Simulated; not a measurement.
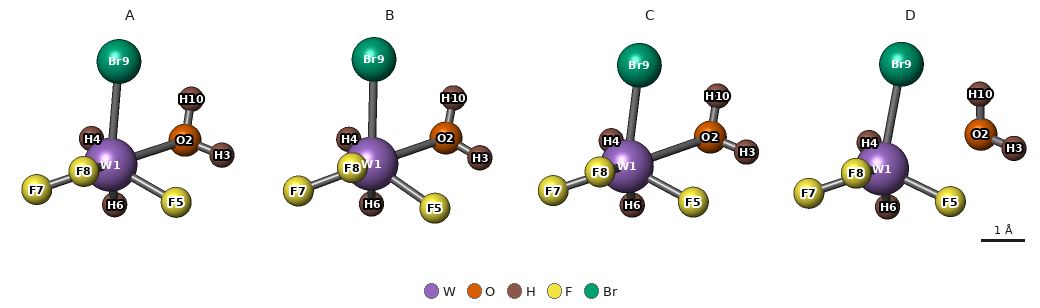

4 geometries from one relaxation of WH4OBrF3, in shuffled order. A ball-and-stick model, seen at a tilt.

The run was meant to prepare an end point of a later path (reaction) calculation, from a guessed geometry; whether the relaxed structure still is that end point isn't judged here.

Theory: RKS B3LYP-D4/def2-SVP. Set-up: no spin polarisation; force threshold 0.03 eV/Å; at most 50 steps.

Q: Order the frames from highest to lowest energy.

A: D, C, A, B. They are steps 0, 2, 3, 11, at +10.2 kcal/mol, +5.14 kcal/mol, +1.85 kcal/mol relative to the last. Over 11 geometry steps the energy falls by 10.2 kcal/mol. Largest force component: 0.82 eV/Å at the start, 0.018 eV/Å at the end. The largest move after the best rigid fit is that of O2, 0.57 Å. Largest moves by element: O 0.57 Å, H 0.47 Å, F 0.42 Å, W 0.30 Å, Br 0.24 Å. Some distances before and after: W1–O2 3.128 → 2.274 Å, W1–H3 3.482 → 2.777 Å, W1–H10 3.358 → 2.839 Å, W1–F5 1.852 → 1.894 Å. New bonds form, among them: W1–O2 (3.13 → 2.27 Å). Bond angles that change, for instance: F5–W1–Br9 103.5° → 120.5°, F5–W1–F7 136.1° → 124.2°, H4–W1–F5 120.8° → 130.3°. The run took 53 s on 4 threads of Arm Neoverse V1 (shared host), peak memory 0.46 GiB.

Limits of the set-up: the start holds two separate molecules, 2.7 Å apart at their closest, whose relative position is a soft coordinate.
